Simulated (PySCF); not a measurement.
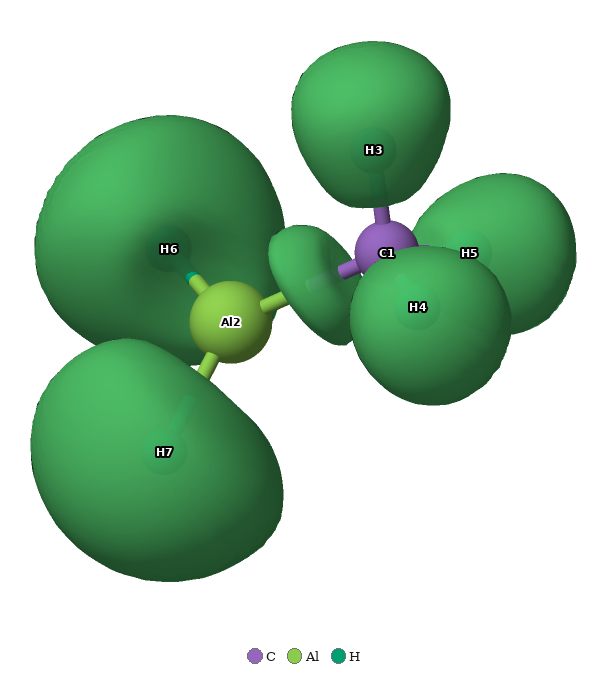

*CH5Al (SMILES [CH3][AlH2]). Isosurface of the electron localisation function at 0.85 (green), seen at an oblique angle. Only the valence region is drawn (cores and ρ < 0.01 e/Å³ removed).*

Geometry: PBE0-D3(BJ)/ma-def2-SVP.

These are results of PySCF 2.14.0, density-fitted response routines, DFT single point, gas phase, functional B3LYP, not measurements.

```json
{"atom": "C", "x (Å)": "-0.0374", "y (Å)": "-0.0044", "z (Å)": "-0.9035"}
{"atom": "Al", "x (Å)": "0.0564", "y (Å)": "-0.0174", "z (Å)": "1.0503"}
{"atom": "H", "x (Å)": "0.7057", "y (Å)": "0.6895", "z (Å)": "-1.3336"}
{"atom": "H", "x (Å)": "0.1228", "y (Å)": "-0.9962", "z (Å)": "-1.3548"}
{"atom": "H", "x (Å)": "-1.0234", "y (Å)": "0.3609", "z (Å)": "-1.2417"}
{"atom": "H", "x (Å)": "-0.0572", "y (Å)": "1.3530", "z (Å)": "1.8569"}
{"atom": "H", "x (Å)": "0.2380", "y (Å)": "-1.3757", "z (Å)": "1.8646"}
```

Where are the electrons localised?

The surface consists of one region between bonded Al–C atoms (shared pairs) and five regions around hydrogen nuclei.

Values along some short contacts:
C–Al (1.96 Å): the ELF peaks at about 0.95 between the atoms: a polar covalent bond. C–H (1.10 Å): the ELF climbs to about 1 towards the hydrogen, as it does in any bond to H: an ordinary covalent bond to hydrogen.

Run time: the PySCF run behind this (7 atoms in its input) took 2.7 s of wall time on one thread of Intel Xeon at 2.8 GHz, with a peak memory of 0.44 GiB. The host was shared, so the time is rough.
